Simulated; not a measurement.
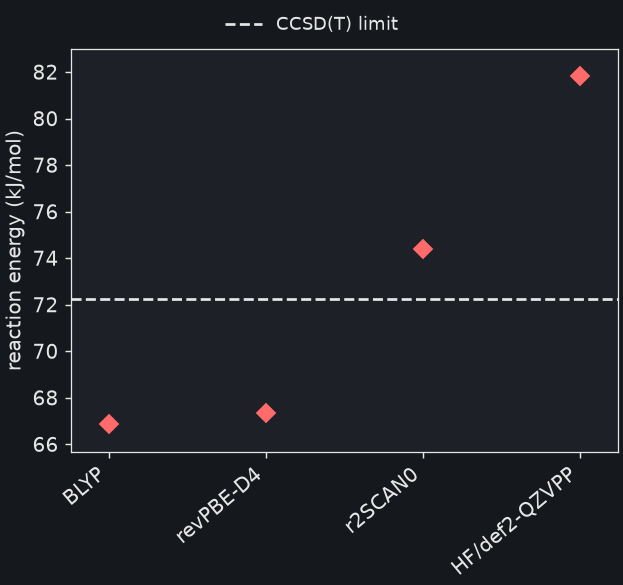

Electronic reaction energy of GeH₃SF ([F][GeH2][SH]) + BH₂F (BF) → BGeH₃F₂ (F[BH][GeH2][F]) + H₂S (S) (SMILES in brackets) at several levels (functionals in def2-TZVPP unless a basis is named), isolated molecules at PBE0-D4 triple-zeta geometries, minima by their frequencies, no zero-point or thermal terms. The line is frozen-core CCSD(T) at the basis limit (MP2 extrapolated from triple and quadruple zeta, plus CCSD(T) less MP2 in a smaller set). No dispersion term is added to BLYP and r2SCAN0.

What range do the values span, the line included?

From 66.9 kJ/mol (BLYP) to 81.8 kJ/mol (HF/def2-QZVPP).

Which level comes closest to the line (CCSD(T) limit), and which misses most?

Closest r2SCAN0 (74.4 kJ/mol), against 72.3 kJ/mol; farthest HF/def2-QZVPP (81.8 kJ/mol).

Caveats: no scalar relativity up to krypton; outer-core shells are correlated without core-valence functions, which makes the correlated values less sure; one conformer of each flexible molecule.
